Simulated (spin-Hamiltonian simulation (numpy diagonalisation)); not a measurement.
# Zero-field µSR signal of a muon near ¹⁹F

Without an applied field, a muon's spin precesses in the fields of nearby nuclear moments. The curve is computed for a muon at rest with two ¹⁹F nuclei at 1.09 Å, 153° apart, and a third at 2.85 Å, averaged over a powder.

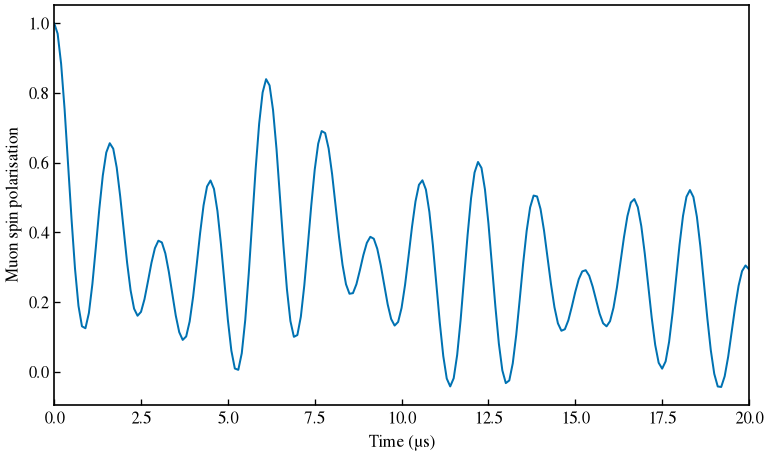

The polarisation first falls to 0.12 at 0.9 µs. The beat pattern contains several frequencies, the strongest near 0.66 MHz. They scale with the dipolar frequency (μ₀/4π) h γ_μ γ_n / r³, 0.278 MHz for the nearest ¹⁹F nuclei, and so with 1/r³: with all distances 1 % longer the oscillation would be about 3 % slower.
